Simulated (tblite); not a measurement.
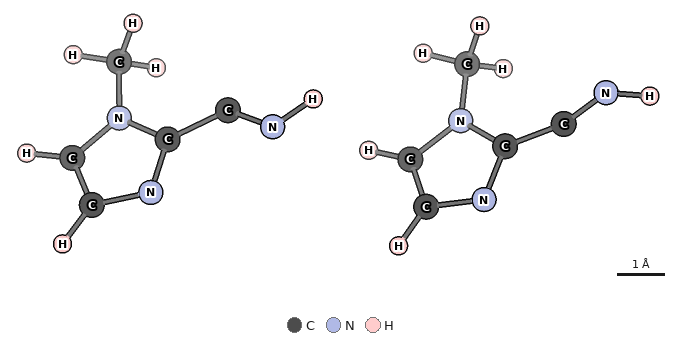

Two geometries of C5H6N3 (multiplicity 2), drawn at one scale. One is the start of a relaxation, the other its converged end. Style: ball-and-stick. Shown from a free direction.

Level of theory: GFN2-xTB geometry optimisation, gas phase (tblite 0.8.0). 

### Which one is relaxed?

The right one is the relaxed one. The atom that moves furthest after the best rigid fit is an N atom (0.77 Å). Largest moves by element: N 0.77 Å, H 0.48 Å, C 0.34 Å. Near-neighbour distances that change, for instance: C–C 1.446 → 1.353 Å, C–N 1.284 → 1.220 Å, H–N 1.061 → 1.018 Å, C–N 1.337 → 1.368 Å. Bond angles that change, for instance: C–C–N 127.0° → 157.2°, N–C–H 127.8° → 120.4°, C–N–H 114.7° → 120.9°. Among other motions, torsion angles change about C–C by about 85°. After 71 geometry steps the energy has fallen by 60.9 kJ/mol.

The GFN2-xTB geometry optimisation behind this (14 atoms in its input) took 0.38 s on one thread of Arm Neoverse V1, with a peak memory of 0.18 GiB. The host was shared, so the time is rough.
